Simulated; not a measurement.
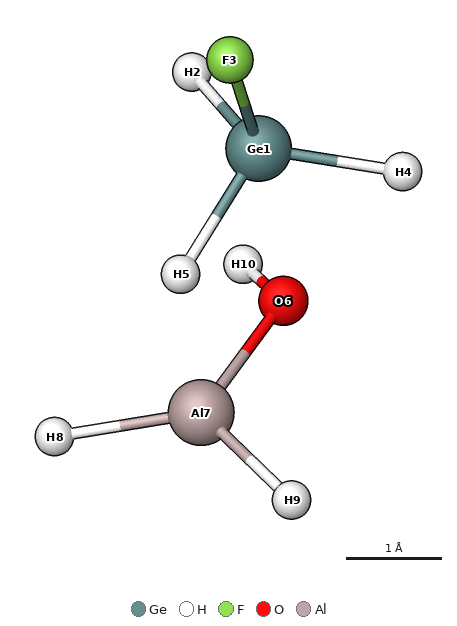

**Figure 1.** The starting structure (ball-and-stick view, seen at an oblique angle; atoms are numbered from 1 in the order of the input). Sticks mark near contacts.

Run report: AlGeH$_{6}$OF, nudged elastic band

- system: AlGeH$_{6}$OF
- method: RKS PBE-D4/def2-SVP

It belongs to a series of runs on one base structure; here: band between the two ends. Figures and captions count atoms from 1; the log counts them from 0 in places.

Log:
```
Engine: dft, aarch64-unknown-linux-gnu
Functional definition: PBE
  parameter kappa = 0.804
  parameter beta = 0.06672455060314922
  exchange = pbe_x(kappa = kappa, mu = beta*pi^2/3)
  correlation = pbe_c(beta = beta)
1183 factors; their error is unknown
mean field evaluation 1: about -67940.1248 eV, gradient 6.8e1 eV
mean field evaluation 2: about -67886.6132 eV, gradient 1.7e2 eV
mean field evaluation 4: about -67947.5877 eV, gradient 1.5e1 eV
mean field evaluation 8: about -67947.9479 eV, gradient 2.4e-1 eV
mean field evaluation 16: about -67947.8832 eV, gradient 2.6e-5 eV
mean field -67947.88316209 eV, -2497.0386494773 hartree, gradient 2.6e-5 eV, S^2 0.000000; 0 other end points of the search recorded, 0 dependent functions left out
the calculation of the forces begins
reference -67947.88320459 eV, -2497.0386510394 hartree; 34, 34 occupied and 74, 74 virtual orbitals, 1183 factors
1183 factors; their error is unknown
mean field evaluation 32: about -67947.9534 eV, gradient 9.4e-4 eV
mean field -67947.95342980 eV, -2497.0412317682 hartree, gradient 4.3e-5 eV, S^2 0.000000; 0 other end points of the search recorded, 0 dependent functions left out
[... from here on the field's lines of each further geometry are left out, up to the last ...]
NEB iter   1: max|band force component| = 1.746e1 eV/Å  barrier→ = 9.6234 eV  barrier← = 9.6847 eV  Δτ_max = 0.1994 Å  (187 SCF iters)
NEB iter   2: max|band force component| = 8.551e0 eV/Å  barrier→ = 4.8975 eV  barrier← = 4.9587 eV  Δτ_max = 0.2000 Å  (172 SCF iters)
NEB iter   3: max|band force component| = 1.617e1 eV/Å  barrier→ = 2.4636 eV  barrier← = 2.5249 eV  Δτ_max = 0.0993 Å  (175 SCF iters)
NEB iter   4: max|band force component| = 3.621e0 eV/Å  barrier→ = 2.1204 eV  barrier← = 2.1816 eV  Δτ_max = 0.1982 Å  (146 SCF iters)
NEB iter   5: max|band force component| = 2.349e0 eV/Å  barrier→ = 2.0042 eV  barrier← = 2.0655 eV  Δτ_max = 0.1975 Å  (156 SCF iters)
NEB iter   6: max|band force component| = 1.307e0 eV/Å  barrier→ = 1.8047 eV  barrier← = 1.8660 eV  Δτ_max = 0.1980 Å  (156 SCF iters)
NEB iter   7: max|band force component| = 1.476e0 eV/Å  barrier→ = 1.4853 eV  barrier← = 1.5465 eV  Δτ_max = 0.0997 Å  (153 SCF iters)
NEB iter   8: max|band force component| = 1.341e0 eV/Å  barrier→ = 1.2941 eV  barrier← = 1.3554 eV  Δτ_max = 0.1026 Å  (142 SCF iters)
NEB iter   9: max|band force component| = 9.568e-1 eV/Å  barrier→ = 1.1762 eV  barrier← = 1.2374 eV  Δτ_max = 0.2000 Å  (142 SCF iters)
NEB iter  10: max|band force component| = 1.248e0 eV/Å  barrier→ = 0.9712 eV  barrier← = 1.0325 eV  Δτ_max = 0.1009 Å  (143 SCF iters)
NEB iter  11: max|band force component| = 6.028e-1 eV/Å  barrier→ = 0.7461 eV  barrier← = 0.8074 eV  CI = image 3  Δτ_max = 0.2000 Å  (145 SCF iters)
NEB iter  12: max|band force component| = 5.940e-1 eV/Å  barrier→ = 0.8198 eV  barrier← = 0.8811 eV  CI = image 3  Δτ_max = 0.1986 Å  (142 SCF iters)
NEB iter  13: max|band force component| = 8.454e-1 eV/Å  barrier→ = 0.8469 eV  barrier← = 0.9082 eV  CI = image 3  Δτ_max = 0.2000 Å  (146 SCF iters)
NEB iter  14: max|band force component| = 9.443e-1 eV/Å  barrier→ = 0.9964 eV  barrier← = 1.0577 eV  CI = image 3  Δτ_max = 0.1016 Å  (148 SCF iters)
NEB iter  15: max|band force component| = 1.042e0 eV/Å  barrier→ = 1.2427 eV  barrier← = 1.3040 eV  CI = image 3  Δτ_max = 0.2000 Å  (144 SCF iters)
NEB iter  16: max|band force component| = 7.861e-1 eV/Å  barrier→ = 1.7833 eV  barrier← = 1.8446 eV  CI = image 3  Δτ_max = 0.2000 Å  (146 SCF iters)
NEB iter  17: max|band force component| = 6.883e-1 eV/Å  barrier→ = 1.7817 eV  barrier← = 1.8430 eV  CI = image 3  Δτ_max = 0.1026 Å  (147 SCF iters)
NEB iter  18: max|band force component| = 6.568e-1 eV/Å  barrier→ = 1.7482 eV  barrier← = 1.8095 eV  CI = image 3  Δτ_max = 0.0861 Å  (143 SCF iters)
NEB iter  19: max|band force component| = 2.470e-1 eV/Å  barrier→ = 1.7179 eV  barrier← = 1.7791 eV  CI = image 3  Δτ_max = 0.0993 Å  (143 SCF iters)
NEB iter  20: max|band force component| = 1.640e-1 eV/Å  barrier→ = 1.6962 eV  barrier← = 1.7575 eV  CI = image 3  Δτ_max = 0.0997 Å  (140 SCF iters)
NEB iter  21: max|band force component| = 9.768e-2 eV/Å  barrier→ = 1.6771 eV  barrier← = 1.7384 eV  CI = image 3  Δτ_max = 0.0508 Å  (137 SCF iters)
NEB iter  22: max|band force component| = 1.314e-1 eV/Å  barrier→ = 1.6698 eV  barrier← = 1.7311 eV  CI = image 3  Δτ_max = 0.0250 Å  (147 SCF iters)
NEB iter  23: max|band force component| = 1.351e-1 eV/Å  barrier→ = 1.6667 eV  barrier← = 1.7280 eV  CI = image 3  Δτ_max = 0.0250 Å  (148 SCF iters)
NEB iter  24: max|band force component| = 1.325e-1 eV/Å  barrier→ = 1.6637 eV  barrier← = 1.7250 eV  CI = image 3  Δτ_max = 0.0500 Å  (151 SCF iters)
NEB iter  25: max|band force component| = 1.477e-1 eV/Å  barrier→ = 1.6584 eV  barrier← = 1.7197 eV  CI = image 3  Δτ_max = 0.0250 Å  (144 SCF iters)
NEB iter  26: max|band force component| = 1.099e-1 eV/Å  barrier→ = 1.6560 eV  barrier← = 1.7173 eV  CI = image 3  Δτ_max = 0.0500 Å  (142 SCF iters)
NEB iter  27: max|band force component| = 3.093e-1 eV/Å  barrier→ = 1.6517 eV  barrier← = 1.7130 eV  CI = image 3  Δτ_max = 0.0250 Å  (147 SCF iters)
NEB iter  28: max|band force component| = 1.542e-1 eV/Å  barrier→ = 1.6499 eV  barrier← = 1.7112 eV  CI = image 3  Δτ_max = 0.0520 Å  (138 SCF iters)
NEB iter  29: max|band force component| = 3.245e-1 eV/Å  barrier→ = 1.6469 eV  barrier← = 1.7082 eV  CI = image 3  Δτ_max = 0.0252 Å  (147 SCF iters)
NEB iter  30: max|band force component| = 1.710e-1 eV/Å  barrier→ = 1.6456 eV  barrier← = 1.7069 eV  CI = image 3  Δτ_max = 0.0500 Å  (142 SCF iters)
NEB iter  31: max|band force component| = 8.452e-2 eV/Å  barrier→ = 1.6438 eV  barrier← = 1.7051 eV  CI = image 3  Δτ_max = 0.0998 Å  (144 SCF iters)
NEB iter  32: max|band force component| = 8.397e-2 eV/Å  barrier→ = 1.6430 eV  barrier← = 1.7043 eV  CI = image 3  Δτ_max = 0.0507 Å  (142 SCF iters)
NEB iter  33: max|band force component| = 1.895e-1 eV/Å  barrier→ = 1.6417 eV  barrier← = 1.7030 eV  CI = image 3  Δτ_max = 0.0250 Å  (146 SCF iters)
NEB iter  34: max|band force component| = 7.375e-2 eV/Å  barrier→ = 1.6418 eV  barrier← = 1.7031 eV  CI = image 3  Δτ_max = 0.0500 Å  (140 SCF iters)
NEB iter  35: max|band force component| = 5.344e-2 eV/Å  barrier→ = 1.6417 eV  barrier← = 1.7030 eV  CI = image 3  Δτ_max = 0.0277 Å  (131 SCF iters)
the calculation of the forces begins
reference -67947.93808223 eV, -2497.0406677554 hartree; 34, 34 occupied and 74, 74 virtual orbitals, 1183 factors
1183 factors; their error is unknown
mean field evaluation 1440: about -67946.3122 eV, gradient 3.6e-1 eV
mean field -67946.24342285 eV, -2496.9783901716 hartree, gradient 1.7e-5 eV, S^2 0.000000; 1 other end points of the search recorded, 0 dependent functions left out
the calculation of the forces begins
reference -67946.24346684 eV, -2496.9783917883 hartree; 34, 34 occupied and 74, 74 virtual orbitals, 1183 factors
NEB iter  36: max|band force component| = 4.175e-2 eV/Å  barrier→ = 1.6417 eV  barrier← = 1.7029 eV  CI = image 3  Δτ_max = 0.0000 Å  (271 SCF iters)
```

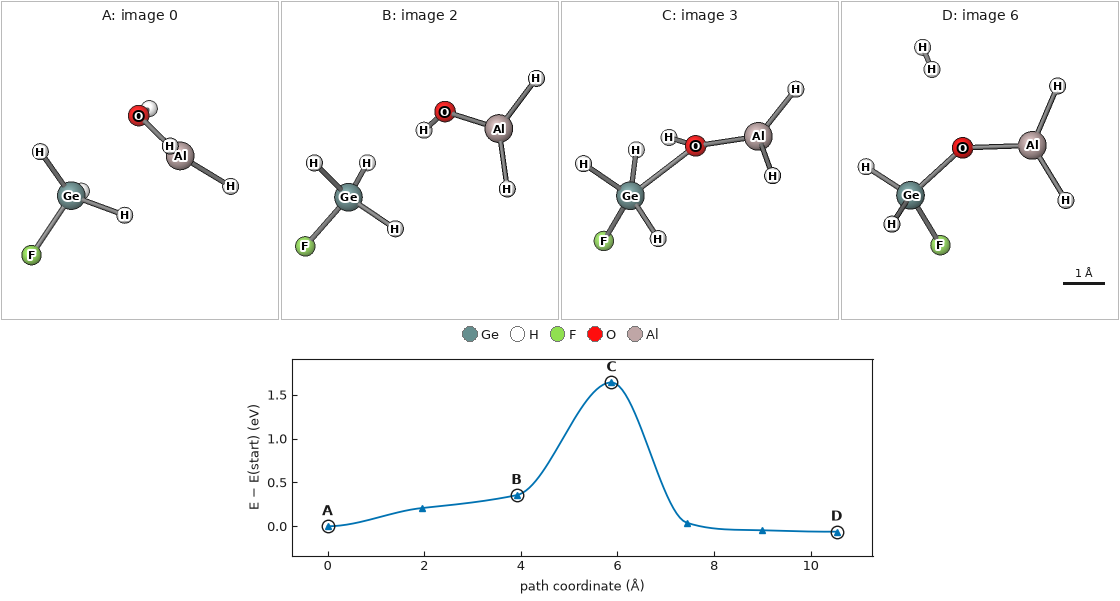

**Figure 2.** Images of the last band (counted from 0; ball-and-stick, seen at a tilt) above the energy along the path; the line is a cubic interpolation that uses the forces. The highest image is number 3, 1.642 eV above the start and 1.703 eV above the end (the climbing image); the end lies 0.061 eV below the start. The path is 10.54 Å long. The band converged in 36 iterations.

```
Total energy: -67946.42348263 eV, -2496.9850072468 hartree
Atom 0 at    -0.019266    -0.077599    -0.081221 Å, force     0.012186     0.003106     0.000026 eV/Å
Atom 1 at    -0.369082     0.530074     1.650860 Å, force     0.001378     0.001812     0.002115 eV/Å
Atom 2 at     1.518154    -0.566633     0.662785 Å, force    -0.005105    -0.001388    -0.001593 eV/Å
Atom 3 at     0.122176     1.336403    -0.692068 Å, force    -0.000375    -0.000228    -0.000518 eV/Å
Atom 4 at    -0.142101    -1.233520    -1.114061 Å, force    -0.001500     0.000839    -0.000693 eV/Å
Atom 5 at    -1.971396    -0.238492     0.432803 Å, force    -0.001999    -0.003394     0.009085 eV/Å
Atom 6 at    -3.471027    -1.031878     0.020789 Å, force     0.002039     0.001912     0.000140 eV/Å
Atom 7 at    -3.500036    -1.874142    -1.331189 Å, force    -0.000627    -0.000863     0.000019 eV/Å
Atom 8 at    -4.681208    -0.844624     1.037266 Å, force     0.000736     0.000370    -0.000556 eV/Å
Atom 9 at    -1.305915     0.262212     1.358936 Å, force    -0.006733    -0.002165    -0.008026 eV/Å
Dipole moment:    -0.515813     0.041148    -0.179063 e Å
this run last wrote the band of iteration 36 to [file]
```

The last band as extended XYZ (Å, eV, eV/Å):
```
10
Properties=species:S:1:pos:R:3:forces:R:3 image=0 energy=-67948.06510
Ge   -0.0656    0.0655   -0.0169    0.0004  -0.0141  -0.0040
H     0.3921   -0.4825    1.3472   -0.0036  -0.0053  -0.0045
F     1.3575   -0.1124   -1.0578   -0.0030  -0.0013   0.0028
H    -0.5093    1.5234   -0.1958    0.0032   0.0085  -0.0007
H    -1.0467   -0.9610   -0.7544    0.0065   0.0138   0.0050
O    -2.2871    0.1051    1.2899   -0.0053  -0.0053   0.0114
Al   -2.9039   -0.9519    0.0122    0.0029   0.0079  -0.0179
H    -3.0293   -2.5115    0.3304    0.0021  -0.0158   0.0051
H    -3.5827   -0.1734   -1.1973   -0.0077  -0.0013  -0.0027
H    -2.1449   -0.2396    2.1875    0.0045   0.0129   0.0056
10
Properties=species:S:1:pos:R:3:forces:R:3 image=1 energy=-67947.85678
Ge    0.2888    0.0836   -0.0907   -0.0034  -0.0017  -0.0008
H     0.3108   -0.1592    1.4401    0.0095  -0.0112  -0.0004
F     1.9827   -0.0092   -0.5848   -0.0068   0.0082  -0.0172
H    -0.2026    1.4890   -0.4970   -0.0129   0.0051   0.0115
H    -0.4206   -1.0628   -0.8600   -0.0053   0.0055  -0.0018
O    -2.4636   -0.0003    1.1275   -0.0014  -0.0150  -0.0004
Al   -3.5133   -0.9794    0.1504    0.0116   0.0100   0.0029
H    -3.2862   -2.5566    0.0655   -0.0037  -0.0165   0.0312
H    -4.6524   -0.1638   -0.5969    0.0177   0.0193  -0.0394
H    -1.8634   -0.3796    1.7908   -0.0054  -0.0035   0.0144
10
Properties=species:S:1:pos:R:3:forces:R:3 image=2 energy=-67947.70991
Ge    0.4114    0.0305   -0.0507    0.0171  -0.0029   0.0236
H     0.0217    0.1433    1.4547    0.0421  -0.0373  -0.0361
F     2.1456   -0.2692   -0.0143    0.0566   0.0208  -0.0546
H     0.1796    1.3647   -0.7949    0.0082   0.0058  -0.0036
H    -0.2285   -1.1913   -0.7520   -0.0028   0.0162   0.0317
O    -2.5891    0.0250    1.0042   -0.0730  -0.0071   0.0388
Al   -3.6819   -0.9913    0.1524    0.0037   0.0468   0.0348
H    -3.1716   -2.1298   -0.8459    0.0428  -0.0236   0.0279
H    -5.2075   -0.6380    0.4140   -0.0561   0.0127  -0.0562
H    -1.6995   -0.0820    1.3774   -0.0386  -0.0314  -0.0063
10
Properties=species:S:1:pos:R:3:forces:R:3 image=3 energy=-67946.42344
Ge   -0.0193   -0.0776   -0.0812    0.0122   0.0031   0.0000
H    -0.3691    0.5301    1.6509    0.0014   0.0018   0.0021
F     1.5182   -0.5666    0.6628   -0.0051  -0.0014  -0.0016
H     0.1222    1.3364   -0.6921   -0.0004  -0.0002  -0.0005
H    -0.1421   -1.2335   -1.1141   -0.0015   0.0008  -0.0007
O    -1.9714   -0.2385    0.4328   -0.0020  -0.0034   0.0091
Al   -3.4710   -1.0319    0.0208    0.0020   0.0019   0.0001
H    -3.5000   -1.8741   -1.3312   -0.0006  -0.0009   0.0000
H    -4.6812   -0.8446    1.0373    0.0007   0.0004  -0.0006
H    -1.3059    0.2622    1.3589   -0.0067  -0.0022  -0.0080
10
Properties=species:S:1:pos:R:3:forces:R:3 image=4 energy=-67948.02317
Ge   -0.2310   -0.0481   -0.5050   -0.0622  -0.0094  -0.0666
H    -0.3412    0.5965    2.4642   -0.0035   0.0449   0.1135
F     1.0417   -0.7249    0.4976   -0.0564  -0.0550   0.0235
H    -0.0557    1.4870   -0.4701   -0.0012  -0.0153  -0.0055
H    -0.0934   -0.7564   -1.8726    0.0159   0.0188  -0.0853
O    -1.8071   -0.4646    0.2049    0.0351  -0.0238  -0.0632
Al   -3.3300   -1.2209   -0.0888    0.0189  -0.0088  -0.0116
H    -3.5952   -1.8356   -1.5377   -0.0137  -0.0187  -0.0105
H    -4.3821   -1.2193    1.1066    0.0299   0.0016  -0.0041
H    -1.0258    0.4482    2.1458    0.0372   0.0656   0.1099
10
Properties=species:S:1:pos:R:3:forces:R:3 image=5 energy=-67948.11047
Ge   -0.2395    0.1001   -0.6446   -0.0025  -0.0015  -0.0011
H    -0.7434    0.6200    3.0379   -0.0059   0.0045   0.0049
F     0.8523   -1.1980   -0.1838    0.0008  -0.0088  -0.0070
H     0.2835    1.4002    0.0032    0.0049  -0.0038   0.0031
H    -0.3275    0.0720   -2.1915   -0.0027   0.0046  -0.0012
O    -1.8090   -0.2947    0.0804    0.0007   0.0075  -0.0043
Al   -3.1697   -1.3405   -0.1297    0.0011  -0.0005   0.0015
H    -3.2829   -2.1955   -1.4735    0.0025  -0.0018   0.0006
H    -4.2453   -1.3352    1.0425    0.0023  -0.0032   0.0012
H    -1.1381    0.4334    2.4038   -0.0011   0.0029   0.0022
10
Properties=species:S:1:pos:R:3:forces:R:3 image=6 energy=-67948.12638
Ge   -0.2043    0.1596   -0.7079    0.0017  -0.0105  -0.0050
H    -1.1941    0.7198    3.1088   -0.0006  -0.0008  -0.0044
F     0.5805   -1.3969   -0.9662   -0.0087   0.0205   0.0028
H     0.6392    0.9339    0.3302   -0.0047  -0.0058  -0.0072
H    -0.3797    0.8141   -2.1005    0.0024  -0.0063   0.0143
O    -1.7838   -0.2083    0.0075    0.0070  -0.0054  -0.0074
Al   -3.0050   -1.4355   -0.0304    0.0009   0.0073   0.0017
H    -2.9428   -2.5795   -1.1394    0.0009   0.0015   0.0016
H    -4.1545   -1.2828    1.0600    0.0009  -0.0021  -0.0010
H    -1.3752    0.5374    2.3828    0.0001   0.0015   0.0045
```

The run was set up as follows.

Input file:
```yaml
crystal:
  periodic: [false, false, false]
  atoms:
    - { symbol: Ge, position_ang: [-0.065567, 0.065543, -0.016888] }
    - { symbol: H, position_ang: [0.39215, -0.482492, 1.347168] }
    - { symbol: F, position_ang: [1.35749, -0.112371, -1.057813] }
    - { symbol: H, position_ang: [-0.509316, 1.523403, -0.195772] }
    - { symbol: H, position_ang: [-1.046652, -0.961048, -0.754386] }
    - { symbol: O, position_ang: [-2.287071, 0.105104, 1.289875] }
    - { symbol: Al, position_ang: [-2.903854, -0.951866, 0.012206] }
    - { symbol: H, position_ang: [-3.029321, -2.511476, 0.330356] }
    - { symbol: H, position_ang: [-3.582651, -0.173447, -1.197321] }
    - { symbol: H, position_ang: [-2.144908, -0.239551, 2.187474] }
basis:
  gaussian: { orbitals: def2-SVP }
hamiltonian:
  xc: pbe
  dispersion: d4
neb:
  order_check: false
  images: 5
  f_tol: 0.05
  max_iterations: 60
  final_atoms:
    - { symbol: Ge, position_ang: [-0.20428841, 0.15958561, -0.70788435] }
    - { symbol: H, position_ang: [-1.19413027, 0.71980144, 3.1087758] }
    - { symbol: F, position_ang: [0.58054769, -1.39688693, -0.96623216] }
    - { symbol: H, position_ang: [0.6391654, 0.93388394, 0.33024608] }
    - { symbol: H, position_ang: [-0.37972608, 0.81409599, -2.10054784] }
    - { symbol: O, position_ang: [-1.78378822, -0.20829149, 0.00754199] }
    - { symbol: Al, position_ang: [-3.00497661, -1.43548843, -0.03035436] }
    - { symbol: H, position_ang: [-2.94283786, -2.57947446, -1.13941831] }
    - { symbol: H, position_ang: [-4.15448949, -1.28278632, 1.05999437] }
    - { symbol: H, position_ang: [-1.37517614, 0.53735963, 2.38277778] }
  initial_path:
    images:
      - { positions_ang: [[-0.065567, 0.065543, -0.016888], [0.39215, -0.482492, 1.347168], [1.35749, -0.112371, -1.057813], [-0.509316, 1.523403, -0.195772], [-1.046652, -0.961048, -0.754386], [-2.287071, 0.105104, 1.289875], [-2.903854, -0.951866, 0.012206], [-3.029321, -2.511476, 0.330356], [-3.582651, -0.173447, -1.197321], [-2.144908, -0.239551, 2.187474]] }
      - { positions_ang: [[-0.03849708, 0.029362, 0.0012417], [0.25144409, -0.34366688, 1.54371671], [1.4423217, -0.10423284, -0.86664572], [-0.55969283, 1.43264348, -0.29032755], [-0.94520107, -1.06634557, -0.67360412], [-2.17899086, 0.07448332, 1.07445244], [-3.03239638, -0.93421093, -0.0303506], [-3.03857957, -2.46377058, 0.02521863], [-3.9500071, -0.1919728, -0.9019517], [-1.7701009, -0.17049021, 2.0631492]] }
      - { positions_ang: [[-0.01142716, -0.00681901, 0.01937141], [0.11073819, -0.20484175, 1.74026541], [1.5271534, -0.09609469, -0.67547843], [-0.61006965, 1.34188397, -0.38488309], [-0.84375015, -1.17164313, -0.59282223], [-2.07091072, 0.04386264, 0.85902987], [-3.16093876, -0.91655586, -0.07290719], [-3.04783814, -2.41606515, -0.27991874], [-4.3173632, -0.21049861, -0.60658239], [-1.39529381, -0.10142941, 1.93882439]] }
      - { positions_ang: [[0.01564276, -0.04300001, 0.03750111], [-0.02996772, -0.06601663, 1.93681412], [1.6119851, -0.08795653, -0.48431115], [-0.66044648, 1.25112445, -0.47943864], [-0.74229922, -1.2769407, -0.51204035], [-1.96283059, 0.01324196, 0.64360731], [-3.28948113, -0.89890078, -0.11546379], [-3.05709671, -2.36835973, -0.58505611], [-4.68471931, -0.22902441, -0.31121309], [-1.02048671, -0.03236862, 1.81449959]] }
      - { positions_ang: [[-0.05766763, 0.02452853, -0.21096071], [-0.4180219, 0.19592273, 2.32746801], [1.26817263, -0.52426666, -0.64495149], [-0.22724252, 1.14537762, -0.20954373], [-0.62144151, -0.57992847, -1.04154284], [-1.9031498, -0.06060252, 0.43158553], [-3.19464629, -1.07776333, -0.08709398], [-3.01901042, -2.4387313, -0.76984351], [-4.50797603, -0.58027838, 0.14585607], [-1.13871652, 0.1575408, 2.00392565]] }
      - { positions_ang: [[-0.13097802, 0.09205707, -0.45942253], [-0.80607609, 0.45786209, 2.71812191], [0.92436016, -0.9605768, -0.80559182], [0.20596144, 1.03963078, 0.06035117], [-0.50058379, 0.11708376, -1.57104534], [-1.84346901, -0.134447, 0.21956376], [-3.09981145, -1.25662588, -0.05872417], [-2.98092414, -2.50910288, -0.95463091], [-4.33123276, -0.93153235, 0.60292522], [-1.25694633, 0.34745022, 2.19335172]] }
      - { positions_ang: [[-0.20428841, 0.15958561, -0.70788435], [-1.19413027, 0.71980144, 3.1087758], [0.58054769, -1.39688693, -0.96623216], [0.6391654, 0.93388394, 0.33024608], [-0.37972608, 0.81409599, -2.10054784], [-1.78378822, -0.20829149, 0.00754199], [-3.00497661, -1.43548843, -0.03035436], [-2.94283786, -2.57947446, -1.13941831], [-4.15448949, -1.28278632, 1.05999437], [-1.37517614, 0.53735963, 2.38277778]] }
```

Launched with:
```bash
dft run input.yaml --threads 4 --pin off --max-ram 5120MiB --backend cpu --events-out ev --progress --plain --runs-dir out
```

Summary:

```json
{"quantity": "outcome", "value": "converged"}
{"quantity": "highest image above the start", "value": "1.642 eV"}
{"quantity": "highest image above the end", "value": "1.703 eV"}
{"quantity": "hardware", "value": "4 threads of Arm Neoverse V2, 24 GiB of memory available, shared host"}
{"quantity": "wall time", "value": "2.8 min (CPU time 10 min)"}
{"quantity": "peak memory", "value": "0.16 GiB"}
```

Remarks:

Whether the highest image is a saddle point, and of what order, was not checked.
